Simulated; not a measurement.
# Si3SnSe4: one candidate of a structure search, part 2 of 3

The task: take a trial cell of Si3SnSe4 to zero force and stress.

DFT PBE, scalar-relativistic, plane waves, PAW. The steps go on from the part before.

### 3 A loose first relaxation

input.yaml reads:

```yaml
crystal:
  lattice:
    - [5.18864355, 0.0, 0.0]
    - [0.0, 5.18864355, 0.0]
    - [0.0, 0.0, 5.18864355]
  atoms:
    - { symbol: Si, position: [0.0, 0.5, 0.5] }
    - { symbol: Si, position: [0.5, 0.0, 0.5] }
    - { symbol: Si, position: [0.5, 0.5, 0.0] }
    - { symbol: Sn, position: [0.5, 0.5, 0.5] }
    - { symbol: Se, position: [0.5, 0.0, 0.0] }
    - { symbol: Se, position: [0.0, 0.5, 0.0] }
    - { symbol: Se, position: [0.0, 0.0, 0.5] }
    - { symbol: Se, position: [0.0, 0.0, 0.0] }
basis:
  ecutwfc: 420
kpoints:
  mp_grid: { grid: [4, 4, 4] }
hamiltonian:
  xc: pbe
scf:
  occupations: { method: gaussian, width: 0.1 }
  lower_state_search: "off"
output:
  forces: true
  stress: true
  eigenvalues: true
relax:
  adjacent_minimum: "off"
  f_tol: 0.04
  max_steps: 70
  cell: { stress_tol: 0.4 }
```

On the command line:

```console
$ dft run input.yaml --threads 1 --pin off --max-ram 2048MiB --backend cpu --events-out ev --progress --plain --runs-dir out
```

The program printed:

```text
Warning: RAYON_NUM_THREADS=1 ignored (pool sized by the plan → 1); use --threads N
Engine: dft, x86_64-unknown-linux-gnu
Pseudopotentials: kind: paw
Pseudopotential: Si, paw, valence charge 4, recommended cutoff 420 eV (normal), Si.paw
Pseudopotential: Sn, paw, valence charge 14, recommended cutoff 420 eV (normal), Sn.paw
Pseudopotential: Se, paw, valence charge 16, recommended cutoff 420 eV (normal), Se.paw
Functional definition: PBE
  parameter kappa = 0.804
  parameter beta = 0.06672455060314922
  exchange = pbe_x(kappa = kappa, mu = beta*pi^2/3)
  correlation = pbe_c(beta = beta)
Crystal: 8 atoms, lattice volume = 139.689 Å³
Basis set: ecut = 420 eV, 2777 PW (Γ), exchange–correlation on 72×72×72 points (8 copies of the dense FFT grid, shifted against one another)
Bands: 54, of which v1, the nominal top of the filled ones, is band 45 counted from 1 (44 counted from 0)
Symmetry: 48 space group operations
Space group: Pm-3m (ITA 221), of the structure as read, at distance tolerance 5.2e-5 Å
k-points: 10 of 64
Non-local potential: Si, projectors of the file, l = 0: 2, l = 1: 2, l = 2: 2
Non-local potential: Sn, projectors of the file, l = 0: 2, l = 1: 2, l = 2: 2, l = 3: 2
Non-local potential: Se, projectors of the file, l = 0: 2, l = 1: 2, l = 2: 3, l = 3: 1
PAW form: soft (Blöchl's): semilocal exchange-correlation on the pseudo side does not see the compensation charge
PAW one-centre angular grid: Si, 110 points (default); XC on 64 Gauss nodes
PAW one-centre angular grid: Sn, 590 points (default); XC on 64 Gauss nodes
PAW one-centre angular grid: Se, 590 points (default); XC on 64 Gauss nodes
Initial density: superposition of atomic densities (neutral atoms: chi_scale 0, normalization atom), corrected by the library's trained network
Initial wavefunctions: pseudopotential atomic-orbital guess
Functional: x = pbe(κ = 0.804, μ = 0.2195149727645171), c = pbe(β = 0.06672455060314922)
SCF iter   1: F=—  HF=-29804.223033 eV  |F-HF|=—  |Δ(HF+E_count)|=         —  Δρ=1.00e-2  dr2=5.65e-1  ethr=1.77e-3  ⟨swp⟩=7.5  Hψ=2199  notcnv=0
preconditioner: auto → Kerker (q_TF=auto, 2.536 Å⁻¹)  [metal: Δε(μ)=0.069 eV  Ē_g=12.444 eV  σ=0.100 eV  W_gap=0.35  n_scr=32 (ndim 8)  ℏωp=22.2 eV  f_vac=0.000  D(μ)=5.94/eV (n_scr^D=56)]
SCF iter   2: F=—  HF=-29804.127216 eV  |F-HF|=—  |Δ(HF+E_count)|=   9.58e-2  Δρ=6.53e-3  dr2=2.77e-1  ethr=6.28e-4  ⟨swp⟩=1.9  Hψ=656  notcnv=0  defer=6
SCF iter   3: F=—  HF=-29804.056238 eV  |F-HF|=—  |Δ(HF+E_count)|=   7.10e-2  Δρ=2.77e-3  dr2=1.17e-2  ethr=3.08e-4  ⟨swp⟩=2.0  Hψ=743  notcnv=0  defer=6
SCF iter   4: F=—  HF=-29804.053261 eV  |F-HF|=—  |Δ(HF+E_count)|=   2.98e-3  Δρ=9.88e-4  dr2=2.31e-3  ethr=1.30e-5  ⟨swp⟩=2.2  Hψ=1065  notcnv=0  defer=19
SCF iter   5: F=—  HF=-29804.053119 eV  |F-HF|=—  |Δ(HF+E_count)|=   1.41e-4  Δρ=3.78e-4  dr2=3.31e-4  ethr=2.57e-6  ⟨swp⟩=2.0  Hψ=920  notcnv=0  defer=19
SCF iter   6: F=—  HF=-29804.053008 eV  |F-HF|=—  |Δ(HF+E_count)|=   1.12e-4  Δρ=1.41e-4  dr2=4.24e-5  ethr=3.68e-7  ⟨swp⟩=2.0  Hψ=927  notcnv=0  defer=19
SCF iter   7: F=—  HF=-29804.052871 eV  |F-HF|=—  |Δ(HF+E_count)|=   1.37e-4  Δρ=4.86e-5  dr2=8.80e-6  ethr=4.71e-8  ⟨swp⟩=2.0  Hψ=794  notcnv=0  defer=19
SCF iter   8: F=—  HF=-29804.052870 eV  |F-HF|=—  |Δ(HF+E_count)|=   1.27e-6  Δρ=1.66e-5  dr2=7.83e-7  ethr=9.78e-9  ⟨swp⟩=2.0  Hψ=968  notcnv=0  defer=19
SCF iter   9: F=-29804.052870 eV  HF=-29804.052870 eV  |F-HF|=1.09e-8  |Δ(HF+E_count)|=   3.79e-8  Δρ=4.51e-6  dr2=3.25e-8  ethr=1.11e-10  ⟨swp⟩=8.3  Hψ=2406  notcnv=0
SCF 1 converged in 9 iterations: F = -29804.052870 eV  dr2 = 3.25e-8
relax step   1: F+E_penalty+E_count = -29804.05286965 eV  Δ(F+E_penalty+E_count) = +0.000e0 eV  max|allowed force component| = 8.840e-29 eV/Å  Δτ_max = 0.0000 Å  P = +21.661 GPa  Ω = 139.689 Å³  (9 SCF iters, dr2 threshold 1.00e-7 eV, accepted)
Crystal: 8 atoms, lattice volume = 160.918 Å³
Basis set: ecut = 420 eV, 3119 PW (Γ), exchange–correlation on 72×72×72 points (8 copies of the dense FFT grid, shifted against one another)
Initial density: handed on by an earlier stage of this run
Initial wavefunctions: those handed on with the density
SCF iter   1: F=—  HF=-29806.262281 eV  |F-HF|=—  |Δ(HF+E_count)|=         —  Δρ=2.62e-2  dr2=5.21e0  ethr=3.10e-3  ⟨swp⟩=9.6  Hψ=2389  notcnv=0  defer=1
preconditioner: auto → Kerker (q_TF=auto, 2.476 Å⁻¹)  [metal: Δε(μ)=0.093 eV  Ē_g=11.586 eV  σ=0.100 eV  W_gap=0.44  n_scr=32 (ndim 8)  ℏωp=20.7 eV  f_vac=0.000  D(μ)=11.93/eV (n_scr^D=146)]
SCF iter   2: F=—  HF=-29805.842301 eV  |F-HF|=—  |Δ(HF+E_count)|=   4.20e-1  Δρ=9.91e-3  dr2=8.20e-1  ethr=3.10e-3  ⟨swp⟩=1.9  Hψ=655  notcnv=0  defer=7
SCF iter   3: F=—  HF=-29805.756217 eV  |F-HF|=—  |Δ(HF+E_count)|=   8.61e-2  Δρ=3.29e-3  dr2=8.62e-2  ethr=9.12e-4  ⟨swp⟩=2.0  Hψ=560  notcnv=0  defer=21
SCF iter   4: F=—  HF=-29805.745176 eV  |F-HF|=—  |Δ(HF+E_count)|=   1.10e-2  Δρ=1.31e-3  dr2=6.96e-3  ethr=9.57e-5  ⟨swp⟩=2.0  Hψ=1038  notcnv=0  defer=21
SCF iter   5: F=—  HF=-29805.743053 eV  |F-HF|=—  |Δ(HF+E_count)|=   2.12e-3  Δρ=6.36e-4  dr2=1.09e-3  ethr=7.73e-6  ⟨swp⟩=2.0  Hψ=1038  notcnv=0  defer=21
SCF iter   6: F=—  HF=-29805.742944 eV  |F-HF|=—  |Δ(HF+E_count)|=   1.08e-4  Δρ=2.25e-4  dr2=1.46e-4  ethr=1.21e-6  ⟨swp⟩=2.1  Hψ=995  notcnv=0  defer=17
SCF iter   7: F=—  HF=-29805.743015 eV  |F-HF|=—  |Δ(HF+E_count)|=   7.10e-5  Δρ=6.11e-5  dr2=1.08e-5  ethr=1.62e-7  ⟨swp⟩=2.0  Hψ=796  notcnv=0  defer=17
SCF iter   8: F=—  HF=-29805.743017 eV  |F-HF|=—  |Δ(HF+E_count)|=   1.77e-6  Δρ=1.96e-5  dr2=1.45e-6  ethr=1.20e-8  ⟨swp⟩=2.0  Hψ=965  notcnv=0  defer=17
SCF iter   9: F=-29805.743016 eV  HF=-29805.743017 eV  |F-HF|=3.93e-7  |Δ(HF+E_count)|=   4.50e-7  Δρ=1.03e-5  dr2=4.95e-7  ethr=8.89e-10  ⟨swp⟩=10.7  Hψ=2482  notcnv=0
SCF 2 converged in 9 iterations: F = -29805.743016 eV  dr2 = 4.95e-7
relax step   2: F+E_penalty+E_count = -29805.74301640 eV  Δ(F+E_penalty+E_count) = -1.690e0 eV  max|allowed force component| = 1.828e-29 eV/Å  Δτ_max = 0.0000 Å  P = +5.464 GPa  Ω = 160.918 Å³  energy of the carried Pulay correction = -3.888e-3 eV  (9 SCF iters, dr2 threshold 8.00e-7 eV, accepted)
Crystal: 8 atoms, lattice volume = 169.598 Å³
Basis set: ecut = 420 eV, 3287 PW (Γ), exchange–correlation on 72×72×72 points (8 copies of the dense FFT grid, shifted against one another)
iter 1 solved again at ethr=5.67e-4 eV; its pass at ethr=3.10e-3 eV (dr2=5.11e-1 eV) is discarded
SCF iter   1: F=—  HF=-29805.991079 eV  |F-HF|=—  |Δ(HF+E_count)|=         —  Δρ=7.99e-3  dr2=5.12e-1  ethr=5.67e-4  ⟨swp⟩=1.2  Hψ=2559  notcnv=0
preconditioner: auto → Kerker (q_TF=auto, 2.455 Å⁻¹)  [metal: Δε(μ)=0.048 eV  Ē_g=8.512 eV  σ=0.100 eV  W_gap=0.27  n_scr=32 (ndim 8)  ℏωp=18.0 eV  f_vac=0.000  D(μ)=10.47/eV (n_scr^D=92)]
SCF iter   2: F=—  HF=-29805.930607 eV  |F-HF|=—  |Δ(HF+E_count)|=   6.05e-2  Δρ=2.36e-3  dr2=4.24e-2  ethr=5.67e-4  ⟨swp⟩=2.7  Hψ=976  notcnv=0
SCF iter   3: F=—  HF=-29805.920559 eV  |F-HF|=—  |Δ(HF+E_count)|=   1.00e-2  Δρ=1.62e-3  dr2=1.63e-2  ethr=4.71e-5  ⟨swp⟩=2.4  Hψ=856  notcnv=0
SCF iter   4: F=—  HF=-29805.917761 eV  |F-HF|=—  |Δ(HF+E_count)|=   2.80e-3  Δρ=1.01e-3  dr2=3.45e-3  ethr=1.81e-5  ⟨swp⟩=1.7  Hψ=571  notcnv=0
SCF iter   5: F=—  HF=-29805.917123 eV  |F-HF|=—  |Δ(HF+E_count)|=   6.38e-4  Δρ=2.20e-4  dr2=9.25e-5  ethr=3.83e-6  ⟨swp⟩=2.0  Hψ=726  notcnv=0
SCF iter   6: F=—  HF=-29805.917329 eV  |F-HF|=—  |Δ(HF+E_count)|=   2.05e-4  Δρ=6.02e-5  dr2=8.27e-6  ethr=1.03e-7  ⟨swp⟩=2.1  Hψ=1021  notcnv=0
SCF iter   7: F=—  HF=-29805.917315 eV  |F-HF|=—  |Δ(HF+E_count)|=   1.37e-5  Δρ=2.79e-5  dr2=1.30e-6  ethr=9.19e-9  ⟨swp⟩=2.0  Hψ=964  notcnv=0
SCF iter   8: F=-29805.917313 eV  HF=-29805.917313 eV  |F-HF|=2.11e-8  |Δ(HF+E_count)|=   2.31e-6  Δρ=8.78e-6  dr2=1.48e-7  ethr=8.89e-10  ⟨swp⟩=8.2  Hψ=2662  notcnv=0
SCF 3 converged in 8 iterations: F = -29805.917313 eV  dr2 = 1.48e-7
relax step   3: F+E_penalty+E_count = -29805.91731252 eV  Δ(F+E_penalty+E_count) = -1.743e-1 eV  max|allowed force component| = 1.647e-29 eV/Å  Δτ_max = 0.0000 Å  P = +1.221 GPa  Ω = 169.598 Å³  energy of the carried Pulay correction = -5.325e-3 eV  (8 SCF iters, dr2 threshold 8.00e-7 eV, accepted)
Crystal: 8 atoms, lattice volume = 172.271 Å³
Basis set: ecut = 420 eV, 3407 PW (Γ), exchange–correlation on 72×72×72 points (8 copies of the dense FFT grid, shifted against one another)
iter 1 solved again at ethr=5.39e-5 eV; its pass at ethr=3.10e-3 eV (dr2=4.85e-2 eV) is discarded
SCF iter   1: F=—  HF=-29805.933955 eV  |F-HF|=—  |Δ(HF+E_count)|=         —  Δρ=2.43e-3  dr2=4.81e-2  ethr=5.39e-5  ⟨swp⟩=2.0  Hψ=2438  notcnv=0
preconditioner: auto → Resta (q_TF=auto, 2.448 Å⁻¹)  ε∞=5.5  [insulator: Δε(μ)=0.132 eV  Ē_g=8.412 eV  σ=0.100 eV  W_gap=0.61  n_scr=32 (ndim 8)  ℏωp=17.9 eV  f_vac=0.000  D(μ)=9.94/eV (n_scr^D=92)  ε∞_Penn≈5.5]
SCF iter   2: F=—  HF=-29805.929207 eV  |F-HF|=—  |Δ(HF+E_count)|=   4.75e-3  Δρ=1.07e-3  dr2=9.92e-3  ethr=5.35e-5  ⟨swp⟩=1.0  Hψ=540  notcnv=0
preconditioner: auto → Kerker (q_TF=auto, 2.448 Å⁻¹)  [metal: Δε(μ)=0.104 eV  Ē_g=8.408 eV  σ=0.100 eV  W_gap=0.50  n_scr=32 (ndim 8)  ℏωp=17.9 eV  f_vac=0.000  D(μ)=9.49/eV (n_scr^D=80)]
SCF iter   3: F=—  HF=-29805.927923 eV  |F-HF|=—  |Δ(HF+E_count)|=   1.28e-3  Δρ=2.46e-4  dr2=2.83e-4  ethr=1.10e-5  ⟨swp⟩=1.1  Hψ=542  notcnv=0
SCF iter   4: F=—  HF=-29805.928101 eV  |F-HF|=—  |Δ(HF+E_count)|=   1.78e-4  Δρ=1.37e-4  dr2=4.51e-5  ethr=3.14e-7  ⟨swp⟩=2.0  Hψ=993  notcnv=0
SCF iter   5: F=—  HF=-29805.928079 eV  |F-HF|=—  |Δ(HF+E_count)|=   2.22e-5  Δρ=4.99e-5  dr2=8.13e-6  ethr=5.01e-8  ⟨swp⟩=2.0  Hψ=987  notcnv=0
SCF iter   6: F=-29805.928076 eV  HF=-29805.928076 eV  |F-HF|=1.80e-7  |Δ(HF+E_count)|=   2.65e-6  Δρ=1.51e-5  dr2=4.09e-7  ethr=8.89e-10  ⟨swp⟩=5.9  Hψ=2960  notcnv=0
SCF 4 converged in 6 iterations: F = -29805.928076 eV  dr2 = 4.09e-7
relax step   4: F+E_penalty+E_count = -29805.92807640 eV  Δ(F+E_penalty+E_count) = -1.076e-2 eV  max|allowed force component| = 2.973e-29 eV/Å  Δτ_max = 0.0000 Å  P = +0.136 GPa  Ω = 172.271 Å³  energy of the carried Pulay correction = -5.752e-3 eV  (6 SCF iters, dr2 threshold 8.00e-7 eV, accepted)
Basis set: ecut = 420 eV, 3407 PW (Γ), exchange–correlation on 80×80×80 points (8 copies of the dense FFT grid, shifted against one another)
Initial wavefunctions: pseudopotential atomic-orbital guess (no wavefunctions were taken with the density)
iter 1 solved again at ethr=2.55e-7 eV; its pass at ethr=3.10e-3 eV (dr2=2.29e-4 eV) is discarded
SCF iter   1: F=—  HF=-29805.914362 eV  |F-HF|=—  |Δ(HF+E_count)|=         —  Δρ=1.32e-3  dr2=7.30e-5  ethr=2.55e-7  ⟨swp⟩=3.1  Hψ=3346  notcnv=0
preconditioner: auto → Kerker (q_TF=auto, 2.448 Å⁻¹)  [metal: Δε(μ)=0.081 eV  Ē_g=8.404 eV  σ=0.100 eV  W_gap=0.40  n_scr=32 (ndim 8)  ℏωp=17.9 eV  f_vac=0.000  D(μ)=9.02/eV (n_scr^D=80)]
SCF iter   2: F=—  HF=-29805.930435 eV  |F-HF|=—  |Δ(HF+E_count)|=   1.61e-2  Δρ=6.72e-4  dr2=2.01e-5  ethr=8.11e-8  ⟨swp⟩=2.0  Hψ=741  notcnv=0
SCF iter   3: F=—  HF=-29805.935916 eV  |F-HF|=—  |Δ(HF+E_count)|=   5.48e-3  Δρ=2.38e-5  dr2=1.52e-7  ethr=2.24e-8  ⟨swp⟩=2.0  Hψ=729  notcnv=0
SCF iter   4: F=—  HF=-29805.935921 eV  |F-HF|=—  |Δ(HF+E_count)|=   4.91e-6  Δρ=5.01e-6  dr2=6.46e-8  ethr=1.69e-10  ⟨swp⟩=2.0  Hψ=1000  notcnv=0
SCF iter   5: F=—  HF=-29805.935921 eV  |F-HF|=—  |Δ(HF+E_count)|=   7.98e-9  Δρ=2.69e-6  dr2=1.49e-8  ethr=7.18e-11  ⟨swp⟩=2.0  Hψ=977  notcnv=0
SCF iter   6: F=-29805.935921 eV  HF=-29805.935921 eV  |F-HF|=1.13e-9  |Δ(HF+E_count)|=   2.24e-8  Δρ=6.97e-7  dr2=1.01e-9  ethr=5.69e-12  ⟨swp⟩=4.4  Hψ=1736  notcnv=0
SCF 5 converged in 6 iterations: F = -29805.935921 eV  dr2 = 1.01e-9
relax step   5: F+E_penalty+E_count = -29805.93592137 eV  Δ(F+E_penalty+E_count) = -7.845e-3 eV  max|allowed force component| = 4.405e-29 eV/Å  Δτ_max = 0.0000 Å  P = +0.169 GPa  Ω = 172.271 Å³  stress off target by 1.69e-1 GPa  SCF on the basis re-selected at this cell (its energy is not comparable with the rows above)  (6 SCF iters)
basis re-selected at this cell: Δ(F+E_penalty+E_count) = -7.845e-3 eV, ΔP = +0.034 GPa vs the last step (what re-selecting the basis moved, of the pressure what is left beyond the Pulay correction that the steps carried, after the strain that the cell walked since its last selection, with what the two solves' SCF thresholds leave and, on support functions, any second-order correction that the steps lacked; it is no measure of the basis error at this ecutwfc). The dense FFT grid was sized anew with the basis: this SCF ran on 40×40×40 points, the steps before it on 36×36×36, so part of this shift can come from that change (see relax.cell in the input reference). This SCF's stress stands 1.69e-1 GPa from its target on what of the cell is left free (relax.cell.stress_tol is 4.00e-1 GPa) and its largest allowed force component is 4.40e-29 eV/Å (relax.f_tol is 4.00e-2 eV/Å): within both
SCF converged after 6 iterations
Free energy (F): -29805.935921 eV
Harris-Foulkes:  -29805.935921 eV  (|F-HF|=1.13e-9)
Internal energy: -29805.890802 eV  (E = F + TS)
E sigma→0 (E₀):  -29805.913362 eV
Entropy (-TS):   -0.045119 eV (-5.640 meV/atom)
Fermi energy:    9.616679 eV
--- Per-component energies (eV) ---
  E_band       = -1555.606603
  E_kinetic    = 769.949000
  E_local      = -11288.047752  (includes V_loc(G=0)·N_el)
  E_nonlocal   = -2331.271487
  E_hartree    = 5706.223333
  E_xc         = -961.346601
  E_vxc        = -624.274314  (∫ρ·V_xc dr)
  E_paw        = -13322.493495  (= ΣΔE_a)
  E_vpaw       = 505.592156  (= ΣTr[D̂ρ^β])
  E_aug_tail   = -0.002287  (compensation charges beyond the density's cutoff)
  E_ewald      = -8378.901513
  E_smearing   = -0.045119  (= −TS)
  E_closure    = 0.000000  (closes the sum)
  Σ components = -29805.935921   (vs F -29805.935921, Δ=0.00e0)
--- Forces (eV/Å), atoms counted from 1 ---
  atom   1  Si    -0.00000000    -0.00000000     0.00000000
  atom   2  Si     0.00000000    -0.00000000    -0.00000000
  atom   3  Si    -0.00000000    -0.00000000    -0.00000000
  atom   4  Sn     0.00000000    -0.00000000     0.00000000
  atom   5  Se     0.00000000    -0.00000000     0.00000000
  atom   6  Se     0.00000000    -0.00000000     0.00000000
  atom   7  Se    -0.00000000    -0.00000000     0.00000000
  atom   8  Se     0.00000000     0.00000000    -0.00000000
  max |Σ_I F_I| component: 5.15e-29 eV/Å
--- Stress (GPa, compression-positive) ---
        0.169296      -0.000000      -0.000000
       -0.000000       0.169296       0.000000
       -0.000000       0.000000       0.169296
  P = ⅓ Tr σ = 0.1693 GPa (1.693 kbar)
--- Band table (eV; the first three rows and the last of 10) ---
  k-point 0: bands = ["-39.8482", "-39.8482", "-39.8482", "-39.8475", "-39.8475", "-39.1505", "-39.1497", "-39.1497", "-39.1119", "-39.1119", "-39.1119", "-39.1114", "-39.1114", "-39.1114", "-38.9951", "-38.9951", "-38.9948", "-38.9936", "-38.9936", "-38.9936", "-11.6619", "-11.6619", "-11.6190", "-11.6190", "-11.6190", "-6.3593", "-3.9640", "-3.9640", "-2.7844", "0.8205", "2.5191", "2.5191", "2.5191", "3.3517", "3.3517", "5.0607", "5.0607", "5.0607", "5.1353", "5.1353", "5.1353", "7.5912", "8.0689", "8.0689", "8.0689", "11.6384", "11.6384", "11.6384", "11.7895", "11.7895", "11.7895", "14.7150", "14.7150", "14.7150"]
  k-point 1: bands = ["-39.8482", "-39.8482", "-39.8482", "-39.8475", "-39.8474", "-39.1505", "-39.1499", "-39.1497", "-39.1119", "-39.1118", "-39.1118", "-39.1115", "-39.1115", "-39.1114", "-38.9950", "-38.9950", "-38.9948", "-38.9936", "-38.9936", "-38.9936", "-11.6618", "-11.6602", "-11.6192", "-11.6192", "-11.6190", "-6.2019", "-4.2078", "-3.9286", "-2.8923", "0.5018", "2.5463", "2.6988", "2.6988", "2.7821", "3.8542", "4.6821", "4.6821", "5.2475", "5.2475", "6.0218", "6.4940", "6.6484", "7.6565", "7.6565", "9.5459", "10.3744", "11.7007", "11.7007", "12.0555", "12.5638", "12.8416", "12.8436", "12.8436", "14.0328"]
  k-point 2: bands = ["-39.8482", "-39.8482", "-39.8482", "-39.8475", "-39.8472", "-39.1503", "-39.1502", "-39.1497", "-39.1119", "-39.1117", "-39.1117", "-39.1116", "-39.1116", "-39.1114", "-38.9950", "-38.9950", "-38.9948", "-38.9936", "-38.9936", "-38.9936", "-11.6617", "-11.6585", "-11.6193", "-11.6193", "-11.6190", "-5.9874", "-4.5520", "-3.8918", "-2.9032", "0.1792", "2.0753", "2.8337", "2.9618", "2.9618", "4.2156", "4.2156", "5.0685", "5.4364", "5.4364", "6.3465", "6.5972", "7.2463", "7.2463", "8.6244", "8.7805", "9.8343", "10.4632", "11.7724", "11.7724", "12.7300", "12.9647", "13.0809", "13.9236", "14.2225"]
  k-point 9: bands = ["-39.8482", "-39.8482", "-39.8482", "-39.8471", "-39.8471", "-39.1503", "-39.1503", "-39.1503", "-39.1117", "-39.1117", "-39.1117", "-39.1116", "-39.1116", "-39.1116", "-38.9949", "-38.9949", "-38.9949", "-38.9936", "-38.9935", "-38.9935", "-11.6567", "-11.6567", "-11.6198", "-11.6198", "-11.6198", "-4.9037", "-4.3303", "-4.3303", "-4.3303", "0.6902", "0.6902", "0.6902", "1.2910", "6.7963", "6.7963", "6.7963", "6.9159", "6.9159", "7.0323", "7.0323", "7.0323", "7.1819", "8.6902", "8.6902", "8.6902", "9.6660", "9.6660", "9.6660", "10.0072", "10.0072", "10.0072", "10.3644", "10.3644", "11.8679"]
--- Relaxed structure (4 steps of the walk, 4 accepted, 1 SCFs on fresh bases) ---
  F+E_penalty+E_count = -29805.93592137 eV   max|allowed force component| = 4.405e-29 eV/Å   (the final SCF, on the basis selected at the relaxed cell)
  cell:  # Å, volume = 172.2707 Å³
    - [5.564214179573029, 2.6481536735324493e-33, -2.3111159332646823e-33]
    - [3.932106969790606e-33, 5.564214179573029, 1.2839532962581572e-34]
    - [-1.283953296258157e-33, -1.2839532962581572e-34, 5.564214179573029]
  atoms:
    - { symbol: Si, position: [-9.83577413313928e-49, 0.49999999999999994, 0.49999999999999994] }
    - { symbol: Si, position: [0.49999999999999994, -1.9223860177338117e-47, 0.49999999999999994] }
    - { symbol: Si, position: [0.49999999999999994, 0.49999999999999994, -7.355448482173722e-48] }
    - { symbol: Sn, position: [0.49999999999999994, 0.49999999999999994, 0.49999999999999994] }
    - { symbol: Se, position: [0.49999999999999994, 2.8224395338573586e-47, 3.891545417894237e-48] }
    - { symbol: Se, position: [2.651382592411458e-48, 0.49999999999999994, 5.273364773011902e-48] }
    - { symbol: Se, position: [4.4047162422319384e-48, -8.987171337685008e-48, 0.49999999999999994] }
    - { symbol: Se, position: [1.127270925720106e-46, 2.7231208363564273e-47, 9.494658606182218e-48] }
```

Wall time 40 s (1 thread of AMD EPYC 7R43 (Zen 3), shared host); peak memory 0.51 GiB.

Relaxation path:

```csv
step,E - E(step 1) (eV/cell),largest force component (eV/Å),pressure (GPa),volume (Å³)
1,0.0000,0.0000,21.66,139.69
2,-1.6901,0.0000,5.46,160.92
3,-1.8644,0.0000,1.22,169.60
4,-1.8752,0.0000,0.14,172.27
5,-1.8831,0.0000,0.17,172.27
```

Step 1 is the start. Step 5 repeats the geometry before it on a plane-wave basis chosen anew for that cell, so its energy need not be comparable with the rows above.

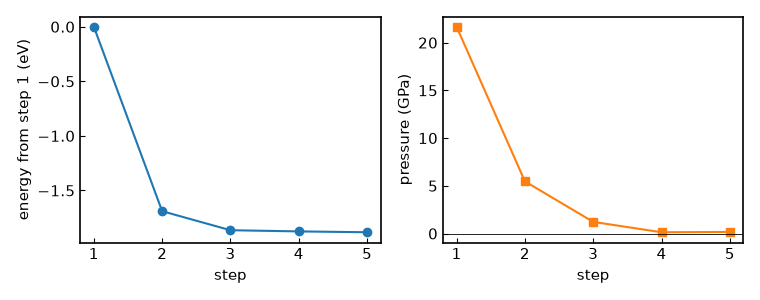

Energy and pressure along the relaxation.

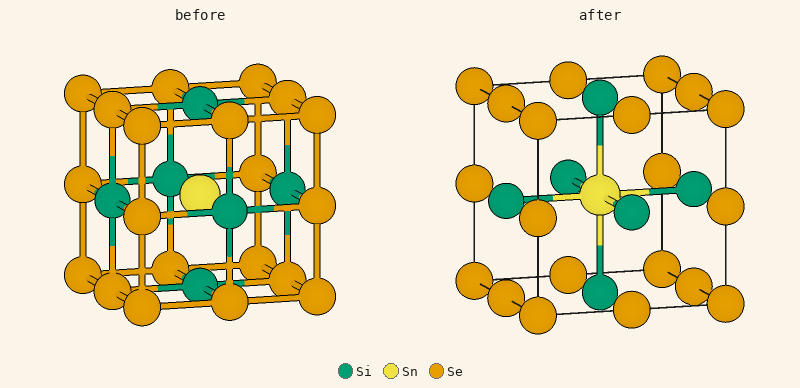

The structure before (left) and after (right) the relaxation, drawn at the same scale.

|  | before | after | change |
| --- | --- | --- | --- |
| a (Å) | 5.189 | 5.564 | +7.2 % |
| b (Å) | 5.189 | 5.564 | +7.2 % |
| c (Å) | 5.189 | 5.564 | +7.2 % |
| volume (Å³/atom) | 17.46 | 21.53 | +23.3 % |
| shortest distance (Å) | 2.594 | 2.782 | +7.2 % |
| space group (0.01 Å) | Pm-3m | Pm-3m | same |

The run keeps the 48 symmetry operations of the start, so it could not have lowered the symmetry.

[end of part 2 of 3]
